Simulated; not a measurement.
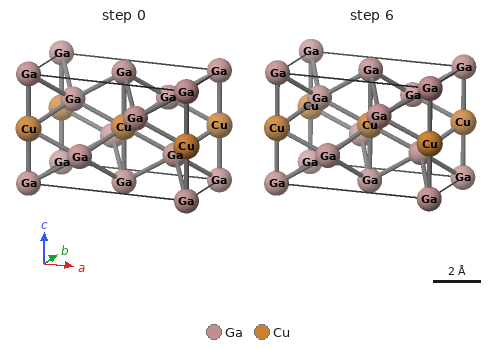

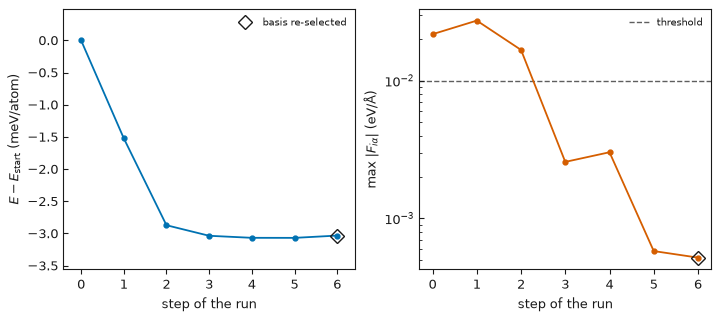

First and last geometry of a relaxation of crystalline Ga₃Cu (a generated structure, set up in C2/m), with the history of the run. A ball-and-stick model of the conventional cell (2 times the calculation's cell), seen slightly off an axis. Lengths and directions refer to the drawn axes.

Level of theory: DFT PBE, scalar-relativistic, plane waves, PAW.

Input
```yaml
crystal:
  lattice:
    - [3.642706597, -1.9948899896, 0.0]
    - [3.642706597, 1.9948899896, 0.0]
    - [-0.0895249866, 0.0, 4.8596657224]
  atoms:
    - { symbol: Ga, position: [0.6768871989, 0.6768871989, 0.7036513415] }
    - { symbol: Ga, position: [0.3231128011, 0.3231128011, 0.2963486585] }
    - { symbol: Ga, position: [0.0, 0.0, 0.0] }
    - { symbol: Cu, position: [0.0, 0.0, 0.5] }
basis:
  ecutwfc: 420
kpoints:
  mp_grid: { grid: [14, 14, 10] }
hamiltonian:
  xc: pbe
scf:
  occupations: { method: gaussian, width: 0.1 }
output:
  forces: true
  stress: true
  eigenvalues: true
relax:
  adjacent_minimum: "off"
  f_tol: 0.01
  max_steps: 80
  cell: { stress_tol: 0.05 }
```

Command:
```bash
dft run input.yaml --threads 1 --pin off --max-ram 2560MiB --backend cpu --events-out ev --progress --plain --runs-dir out
```

### What do the curves and the structures tell?

It converged. Over 5 accepted moves (6 points after the start) the energy falls by 3.0 meV per atom. The largest force component goes from 0.022 to 0.00052 eV/Å. Pressure: −0.14 GPa at the start and 0.00 GPa at the end. The SCF was repeated once at an unchanged geometry on a basis and grid sized afresh for the cell, which shifted the energy by less than 0.05 meV per atom at most. The largest moves relative to the cell, 0.072 Å, are those of Ga1 and Ga2. Ga1 goes roughly along −a. Cu stays in place. Cell: a 7.285 → 7.043 Å (−3.3 %), b 3.990 → 4.066 Å (+1.9 %), c 4.860 → 4.918 Å (+1.2 %), β 91.1° → 90.0°. Volume −0.3 %. Among the contacts that change: Ga1–Ga3 2.737 → 2.767 Å, Ga3–Cu4 2.430 → 2.459 Å, Ga1–Ga3 (another image) 2.790 → 2.768 Å, Ga1–Cu4 2.570 → 2.549 Å. Bond angles that change, for instance: Ga3–Ga2–Cu4 121.5° → 126.7°, Cu4–Ga2–Cu4 102.2° → 105.8°, Ga3–Ga2–Ga3 91.3° → 94.6°. The space group (tolerance 0.01 Å) goes from C2/m (No. 12) to P-3m1 (No. 164). Cost: 4.1 min on 1 thread of Intel(R) Xeon(R) 6975P-C (Granite Rapids), with other jobs on the host, peak memory 1.1 GiB.

```csv
step,"E − E(0), meV/atom","largest force component, eV/Å","pressure, GPa","volume, Å³/atom",note
0,0.00,0.0218,-0.14,17.657,
1,-1.52,0.0273,-0.03,17.604,
2,-2.87,0.0167,0.16,17.547,
3,-3.04,0.0026,-0.03,17.611,
4,-3.07,0.0030,0.05,17.592,
5,-3.07,0.0006,0.00,17.604,
6,-3.03,0.0005,0.00,17.604,"same geometry, new basis"
```
